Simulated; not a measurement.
## AlCo: single-point calculation

System: AlCo (slab, 6 atoms in the cell).
Method: DFT, LDA, all-electron PAW with datasets made for the crystal, scalar-relativistic, no spin polarisation.

It belongs to a series of runs on one base structure; here: crystal datasets. Figures and captions count atoms from 1; the log counts them from 0 in places.

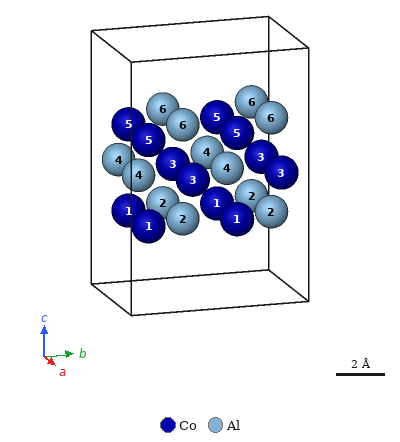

*The structure (spheres-only view of the 2 × 2 repeat of the cell, with the vacuum cut short, seen slightly off an axis; atoms are numbered from 1 in the order of the input).*

### Key numbers

| quantity | value |
| --- | --- |
| outcome | converged |
| electrons in bands (core shells apart) | 36 |
| free energy | −133312.3247 eV |
| Fermi energy | 1.405 eV |
| largest force (length of the vector) | 0.012 eV/Å |
| hardware | 3 threads of Arm Neoverse V1, 24 GiB of memory available, shared host |
| wall time | 35 s (CPU time 1.7 min) |
| peak memory | 1.4 GiB |

The run has no spin polarisation, so a magnetic state may lie lower.

### The input
```yaml
crystal:
  lattice:
    - [2.7937509608, 0.0, 0.0]
    - [0.0, 3.9509604987, 0.0]
    - [0.0, 0.0, 19.951]
  atoms:
    - { symbol: Co, position: [0.75, 0.25, 0.405137519] }
    - { symbol: Al, position: [0.25, 0.75, 0.3967282897] }
    - { symbol: Co, position: [0.75, 0.75, 0.4999999923] }
    - { symbol: Al, position: [0.25, 0.25, 0.4999999947] }
    - { symbol: Co, position: [0.75, 0.25, 0.5948624874] }
    - { symbol: Al, position: [0.25, 0.75, 0.6032717169] }
kpoints:
  mp_grid: { grid: [15, 10, 1] }
scf:
  occupations: { method: fermi_dirac, width: 0.05 }
hamiltonian:
  xc: lda
  pseudopotentials: { kind: all_electron, datasets: crystal }
output:
  forces: true
  stress: true
  eigenvalues: true
efield:
  axis: 3
  amplitude: 0
  dipole_correction: true
```

Launched with:
```bash
dft run input.yaml --threads 3 --pin off --max-ram 9216MiB --backend cpu --events-out ev --progress --plain --runs-dir out
```

### What the program printed
```
hamiltonian.pseudopotentials.datasets: crystal makes datasets for this crystal and solves the spheres of its atoms anew in each pass: cutoff 240.0 eV, the density's 1440.0 eV; recipe ba0b08b8be8d.33, for an error of 0.50 meV an atom under PBE, 3.0 meV for the cell; an energy difference from a run of another recipe may be off by several times the error for the cell, under r2SCAN by more, where some 0.1 meV an atom stays at smaller errors; Al in spheres of 0.984 Å, 3 of its electrons in bands, 8 on its site; Co in spheres of 1.365 Å, 9 of its electrons in bands, 8 on its site; only band paths and densities of states list, in semicore columns, the levels of the semicore shells that are solved separately: 2s of Al, 2p of Al, 3s of Co, 3p of Co
band count auto-derived: 31 (N_el = 36.0; filled up to band 18; 24 by the electrons, moments and atoms)
Engine: dft, aarch64-unknown-linux-gnu
Pseudopotentials: kind: all_electron
Pseudopotential: Co, paw, valence charge 17, recommended cutoff 240 eV (normal), crystal/all_electron/lda/scalar/gaussian/Co, Koelling and Harmon's equation, gaussian nucleus
Pseudopotential: Al, paw, valence charge 11, recommended cutoff 240 eV (normal), crystal/all_electron/lda/scalar/gaussian/Al, Koelling and Harmon's equation, gaussian nucleus
Functional definition: SPW92
  exchange = slater_x
  correlation = pw_c
Crystal: 6 atoms, lattice volume = 220.219 Å³
Basis set: ecut = 240 eV, 1869 PW (Γ)
Bands: 31, of which v1, the nominal top of the filled ones, is band 18 counted from 1 (17 counted from 0)
Symmetry: 4 space group operations
k-points: 48 of 150
Non-local potential: Co, projectors of the file, l = 0: 1, l = 1: 1, l = 2: 2
Non-local potential: Al, projectors of the file, l = 0: 1, l = 1: 1
PAW form: soft (Blöchl's): semilocal exchange-correlation on the pseudo side does not see the compensation charge
PAW one-centre angular grid: Co, 590 points (default); XC on its mesh's 1929 points in the sphere
PAW one-centre angular grid: Al, 110 points (default); XC on its mesh's 1893 points in the sphere
Initial density: superposition of atomic densities (neutral atoms: chi_scale 0, normalization atom)
Initial wavefunctions: pseudopotential atomic-orbital guess
Functional: x = slater, c = lda
iter 1 solved again at ethr=7.92e-2 eV; its pass at ethr=1.00e-1 eV (dr2=2.85e1 eV) is discarded
SCF iter   1: F=—  HF=-133318.664635 eV  |F-HF|=—  |Δ(HF+E_count)|=         —  Δρ=1.12e-1  dr2=3.25e1  ethr=7.92e-2  p=-0.000 e·Å  D=-3.16e-13 V/Å  ΔV_dip=0.00 eV  dr2_dipole=6.73e-11  V_vac-E_F(+/−)=7.00/7.00 eV  ⟨swp⟩=2.1  Hψ=8691  notcnv=0
efield: sawtooth ramp at fractional position 0.9500 (placed from the atoms, in the widest stretch of the axis that holds none; the zero of the levels goes with the place), width 0.1000; the density the first Hamiltonian is built on has a dipole p = -0.000 e·Å; the dipole correction subtracts the counter field D = -3.16e-13 V/Å, which shifts the + side's vacuum level by +0.00 eV against the − side's; the planar-averaged density in the ramp window peaks in size at 9.5e-7 e/Å³
preconditioner: auto → LDOS  [metal: Δε(μ)=0.015 eV  Ē_g=7.462 eV  σ=0.050 eV  W_gap=0.07  n_scr=26 (ndim 8)  ℏωp=15.0 eV  f_vac=0.563  D(μ)=4.85/eV (n_scr^D=26)  β→1.0]
SCF iter   2: F=—  HF=-133350.055868 eV  |F-HF|=—  |Δ(HF+E_count)|=    3.14e1  Δρ=2.40e-1  dr2=1.38e2  ethr=7.92e-2  p=-0.000 e·Å  D=-9.24e-6 V/Å  ΔV_dip=0.00 eV  dr2_dipole=5.87e-9  V_vac-E_F(+/−)=4.87/4.87 eV  ⟨swp⟩=6.4  Hψ=5106  notcnv=0  defer=32  recentre
SCF iter   3: F=—  HF=-133316.388294 eV  |F-HF|=—  |Δ(HF+E_count)|=    3.37e1  Δρ=1.52e-1  dr2=8.46e1  ethr=7.92e-2  p=0.000 e·Å  D=1.00e-6 V/Å  ΔV_dip=-0.00 eV  dr2_dipole=3.52e-9  V_vac-E_F(+/−)=4.92/4.92 eV  ⟨swp⟩=4.5  Hψ=4594  notcnv=0  defer=3
iter 4 solved again at ethr=9.68e-4 eV; its pass at ethr=7.92e-2 eV (dr2=3.48e-1 eV) is discarded
SCF iter   4: F=—  HF=-133312.416882 eV  |F-HF|=—  |Δ(HF+E_count)|=    3.97e0  Δρ=9.92e-3  dr2=3.02e-1  ethr=9.68e-4  p=-0.000 e·Å  D=-3.56e-7 V/Å  ΔV_dip=0.00 eV  dr2_dipole=1.26e-9  V_vac-E_F(+/−)=5.76/5.76 eV  ⟨swp⟩=4.7  Hψ=6713  notcnv=0  defer=17
eigensolver tolerance schedule: the retry pair's looser diagonalisation over-reported the residual by 0.15 of it (diagonalisation noise at 0.16 of the residual, at the tolerance the schedule requests for it); recorded, not acted on — ethr = c·dr2/N_el stays at c = 1.0e-1
SCF iter   5: F=—  HF=-133312.390809 eV  |F-HF|=—  |Δ(HF+E_count)|=   2.61e-2  Δρ=1.54e-2  dr2=7.67e-1  ethr=8.39e-4  p=-0.000 e·Å  D=-1.78e-6 V/Å  ΔV_dip=0.00 eV  dr2_dipole=1.26e-9  V_vac-E_F(+/−)=5.48/5.48 eV  ⟨swp⟩=4.5  Hψ=4042  notcnv=0  defer=7
SCF iter   6: F=—  HF=-133312.357201 eV  |F-HF|=—  |Δ(HF+E_count)|=   3.36e-2  Δρ=1.10e-2  dr2=3.94e-1  ethr=8.39e-4  p=-0.000 e·Å  D=-2.96e-7 V/Å  ΔV_dip=0.00 eV  dr2_dipole=1.00e-11  V_vac-E_F(+/−)=5.37/5.37 eV  ⟨swp⟩=2.1  Hψ=2935  notcnv=0  defer=3
SCF iter   7: F=—  HF=-133312.320312 eV  |F-HF|=—  |Δ(HF+E_count)|=   3.69e-2  Δρ=1.85e-3  dr2=1.87e-2  ethr=8.39e-4  p=-0.000 e·Å  D=-4.78e-7 V/Å  ΔV_dip=0.00 eV  dr2_dipole=4.57e-12  V_vac-E_F(+/−)=5.20/5.20 eV  ⟨swp⟩=2.4  Hψ=3716  notcnv=0  defer=11
SCF iter   8: F=—  HF=-133312.324901 eV  |F-HF|=—  |Δ(HF+E_count)|=   4.59e-3  Δρ=1.09e-3  dr2=4.57e-3  ethr=5.19e-5  p=-0.000 e·Å  D=-4.91e-8 V/Å  ΔV_dip=0.00 eV  dr2_dipole=3.23e-10  V_vac-E_F(+/−)=5.14/5.14 eV  ⟨swp⟩=3.8  Hψ=2807  notcnv=0  defer=21
SCF iter   9: F=—  HF=-133312.324708 eV  |F-HF|=—  |Δ(HF+E_count)|=   1.93e-4  Δρ=3.50e-4  dr2=5.39e-4  ethr=1.27e-5  p=-0.000 e·Å  D=-6.31e-7 V/Å  ΔV_dip=0.00 eV  dr2_dipole=3.11e-11  V_vac-E_F(+/−)=5.12/5.12 eV  ⟨swp⟩=2.4  Hψ=2493  notcnv=0  defer=7
SCF iter  10: F=—  HF=-133312.324751 eV  |F-HF|=—  |Δ(HF+E_count)|=   4.20e-5  Δρ=5.23e-4  dr2=8.05e-4  ethr=1.50e-6  p=0.000 e·Å  D=2.90e-7 V/Å  ΔV_dip=-0.00 eV  dr2_dipole=1.61e-9  V_vac-E_F(+/−)=5.09/5.09 eV  ⟨swp⟩=2.9  Hψ=3262  notcnv=0  defer=9
SCF iter  11: F=—  HF=-133312.324720 eV  |F-HF|=—  |Δ(HF+E_count)|=   3.10e-5  Δρ=3.48e-4  dr2=3.54e-4  ethr=1.50e-6  p=-0.000 e·Å  D=-7.45e-7 V/Å  ΔV_dip=0.00 eV  dr2_dipole=5.13e-10  V_vac-E_F(+/−)=5.09/5.09 eV  ⟨swp⟩=2.5  Hψ=2455  notcnv=0  defer=4
SCF iter  12: F=—  HF=-133312.324694 eV  |F-HF|=—  |Δ(HF+E_count)|=   2.59e-5  Δρ=9.53e-5  dr2=2.84e-5  ethr=9.83e-7  p=-0.000 e·Å  D=-3.15e-7 V/Å  ΔV_dip=0.00 eV  dr2_dipole=7.16e-11  V_vac-E_F(+/−)=5.09/5.09 eV  ⟨swp⟩=2.1  Hψ=2412  notcnv=0  defer=3
SCF iter  13: F=—  HF=-133312.324692 eV  |F-HF|=—  |Δ(HF+E_count)|=   1.54e-6  Δρ=4.75e-5  dr2=6.88e-6  ethr=7.89e-8  p=-0.000 e·Å  D=-5.68e-8 V/Å  ΔV_dip=0.00 eV  dr2_dipole=1.42e-12  V_vac-E_F(+/−)=5.08/5.08 eV  ⟨swp⟩=2.1  Hψ=2403  notcnv=0  defer=2
SCF iter  14: F=—  HF=-133312.324692 eV  |F-HF|=—  |Δ(HF+E_count)|=   3.11e-7  Δρ=1.37e-5  dr2=5.37e-7  ethr=1.91e-8  p=-0.000 e·Å  D=-7.81e-8 V/Å  ΔV_dip=0.00 eV  dr2_dipole=9.75e-12  V_vac-E_F(+/−)=5.08/5.08 eV  ⟨swp⟩=2.1  Hψ=2417  notcnv=0  defer=3
SCF iter  15: F=-133312.324692 eV  HF=-133312.324692 eV  |F-HF|=5.64e-8  |Δ(HF+E_count)|=   5.81e-8  Δρ=3.81e-6  dr2=5.45e-8  ethr=1.49e-9  p=0.000 e·Å  D=4.26e-8 V/Å  ΔV_dip=-0.00 eV  dr2_dipole=1.89e-11  V_vac-E_F(+/−)=5.08/5.08 eV  ⟨swp⟩=2.5  Hψ=2434  notcnv=0  defer=4
SCF 1 converged in 15 iterations: F = -133312.324692 eV  dr2 = 5.45e-8
  Residual-converged pass: ⟨swp⟩=4.0  Hψ=3593  notcnv=0  max |occ|·‖R‖ = 6.6e-6 eV (tolerance 6.7e-6 eV)  dr2=5.40e-8  dr2_onsite=2.47e-8  max |Δocc| = 9.3e-10
  greatest PAW one-centre occupation: 0.856 electrons in one spin orbital (limit 2), on the Co atom at site 2 (counted from 0), in its partial waves of l = 2
```

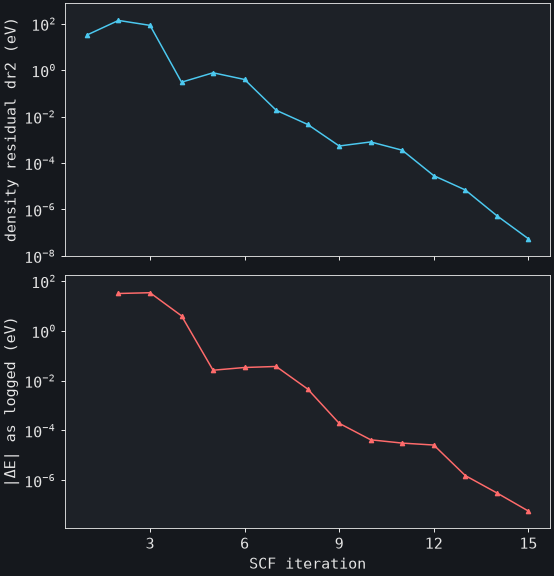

*Convergence of the self-consistent field: density residual dr2 and size of the energy change against the SCF iteration.*

The residual falls unevenly and jumps up by a factor of two or more 2 times on the way down.

```
SCF converged after 15 iterations
Free energy (F): -133312.324692 eV
Harris-Foulkes:  -133312.324692 eV  (|F-HF|=5.64e-8)
Internal energy: -133312.284356 eV  (E = F + TS)
E sigma→0 (E₀):  -133312.304524 eV
Entropy (-TS):   -0.040336 eV (-6.723 meV/atom)
Past the cutoff: the bands carry plane waves up to 1.75 times it, of which those up to 1.5 times it add -0.000558 eV an atom, each by itself; the spheres take 0.000359 eV an atom off the energy for waves past 1.75 times it
By the cutoff:   a pressure is off by up to 0.007 GPa (1.2 times the spheres' own share and the shells' term, over an atom's volume, and 0.004 GPa: a bound that held against runs at twice the plane waves)
Past the cutoffs: a stress includes 0.0015 GPa for waves and charges beyond them, in addition to the slope of what the spheres take
In the spheres:  the bands' charges fall short by 3.0e-6 e at most (sound up to 1e-3), those of shells solved beside the bands by 2.9e-9 e (sound up to 5e-4)
Fermi energy:    1.404640 eV
Dipole field:    D = 0.000006 V/Å  (p = 0.000007 e·Å, saw-weighted, corrected)
Work function:   Φ+ = 5.0814 eV   Φ− = 5.0815 eV
Levels:          The Fermi level and band energies are counted from a zero that moves with the ramp; work functions are not
--- Per-component energies (eV) ---
  E_band       = -34.236910
  E_kinetic    = 287.755327
  E_local      = -105096.504430  (includes V_loc(G=0)·N_el)
  E_nonlocal   = 297.737886
  E_hartree    = 52117.591307
  E_xc         = -198.166053
  E_vxc        = -239.102286  (∫ρ·V_xc dr)
  E_paw        = -142481.821827  (= ΣΔE_a)
  E_vpaw       = -22533.078165  (= ΣTr[D̂ρ^β])
  E_efield     = 0.000000  (sawtooth field / dipole correction)
  E_vefield    = 0.000000  (∫n·V_field dr)
  E_ewald      = 38747.322129
  E_smearing   = -0.040336  (= −TS)
  E_closure    = 23013.801306  (closes the sum)
  Σ components = -133312.324692   (vs F -133312.324692, Δ=0.00e0)
  The terms above E_closure are by the made datasets' own strengths, without shells solved beside the bands.
--- Forces (eV/Å), atoms counted from 1 ---
  atom   1  Co     0.00000000     0.00000000     0.01162731
  atom   2  Al     0.00000000     0.00000000     0.00441612
  atom   3  Co     0.00000000    -0.00000000    -0.00000503
  atom   4  Al     0.00000000    -0.00000000    -0.00000439
  atom   5  Co     0.00000000    -0.00000000    -0.01164292
  atom   6  Al     0.00000000    -0.00000000    -0.00441751
  max |Σ_I F_I| component: 2.64e-5 eV/Å
--- Stress (GPa, compression-positive) ---
       -4.041254       0.000000      -0.000000
        0.000000      -2.564184      -0.000000
       -0.000000      -0.000000      -0.045150
  P = ⅓ Tr σ = -2.2169 GPa (-22.169 kbar)
  It holds what live shells' own plane waves past their cutoff add
--- Band table (eV; the first three rows and the last of 48) ---
  k-point 0: bands = ["-8.6939", "-6.5381", "-4.1182", "-1.6364", "-1.1990", "-1.1047", "-1.0735", "-0.9525", "0.0659", "0.0924", "0.3651", "0.4123", "0.5286", "0.7775", "0.8556", "0.8988", "1.0239", "1.0261", "1.1324", "1.1721", "3.4901", "5.1671", "5.6519", "6.0060", "6.1879", "6.2587", "6.7127", "7.8187"]
  k-point 1: bands = ["-8.5957", "-6.4441", "-4.0694", "-2.0776", "-1.4535", "-1.1060", "-0.9711", "-0.6956", "-0.0038", "0.0481", "0.3891", "0.3960", "0.4990", "0.8008", "0.8283", "0.9723", "0.9977", "1.0569", "1.0902", "1.1369", "3.0607", "5.3933", "5.4837", "6.0435", "6.1186", "6.8154", "6.8609", "8.2069"]
  k-point 2: bands = ["-8.3034", "-6.1651", "-4.0369", "-2.7852", "-1.9398", "-1.0908", "-0.8655", "-0.5258", "-0.1860", "0.0381", "0.3562", "0.4294", "0.4367", "0.7751", "0.7854", "0.8489", "1.0549", "1.1168", "1.1437", "1.1468", "2.5716", "4.4203", "5.6796", "6.3985", "6.9553", "7.0209", "7.2841", "8.4866"]
  k-point 47: bands = ["-3.7686", "-3.2946", "-3.0360", "-2.1464", "-1.9937", "-1.0810", "-0.7376", "-0.3703", "-0.3540", "0.0414", "0.1815", "0.3519", "0.4183", "0.5783", "0.6645", "0.7877", "0.8844", "1.2594", "1.5070", "2.1125", "2.1734", "4.5467", "4.5656", "4.6133", "5.6305", "6.1685", "7.2168", "7.4132"]
```
